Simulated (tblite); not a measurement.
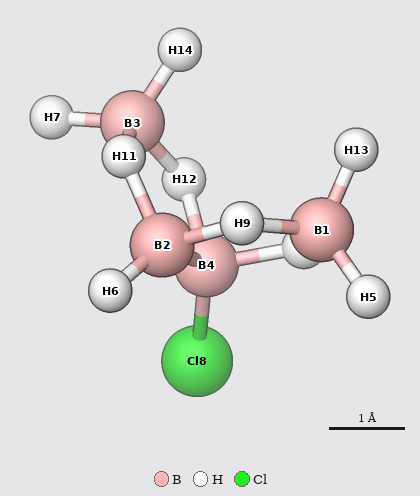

**Figure 1.** The structure (ball-and-stick view, seen at a tilt; atoms are numbered from 1 in the order of the input). Bond lengths as drawn: B–B 1.65 Å, B–Cl 1.79 Å and B–H 1.17 to 1.34 Å.

## Relaxed scan, with input and output: B4H9Cl

The run: relaxed scan of B4H9Cl (arachno-B4H10 (Cl for H, site b on B)). Method and program: GFN2-xTB relaxed scan under a harmonic restraint, gas phase (tblite 0.8.0).

**The input**
```
{"job": {"xc": "GFN2-xTB", "basis": "xTB", "coordinate": [["d", [9, 0], 1], ["d", [9, 1], -1]], "kind": "drive"}, "charge": 0, "multiplicity": 1}
B      0.113158     1.149219     1.206582
B     -0.408036    -0.847214     0.574299
B     -0.635881    -0.335830    -1.511109
B      1.006160    -0.331754    -0.097308
H      0.578941     1.255513     2.276899
H     -0.715515    -1.802092     1.181181
H     -0.676036    -1.228265    -2.269896
Cl     2.682420    -0.949962    -0.219528
H     -0.783361     0.186895     1.279781
H      1.095612     0.925186     0.371485
H     -1.250698    -0.741612    -0.419417
H      0.622382    -0.016928    -1.346732
H     -0.466443     2.060205     0.742869
H     -1.163382     0.676145    -1.791260
```

The first line tells a small driver script what to run in tblite; the rest is the geometry in Å.

Machine: 1 CPU thread, shared host.

Run as:
```bash
OMP_NUM_THREADS=1 python <driver script> task.json out
```

**What the program printed**
```
point  coordinate     E/eV
  0     -0.875     -382.08306
  1     -0.721     -381.98878
  2     -0.554     -381.84401
  3     -0.356     -382.34729
  4     -0.192     -382.28948
  5     -0.027     -382.21007
```

**Summary**

| quantity | value |
| --- | --- |
| outcome | converged |
| wall time | 1.1 s |
| peak memory | 0.18 GiB |

Hardware: one thread of Arm Neoverse V2. The machine was shared with other jobs.
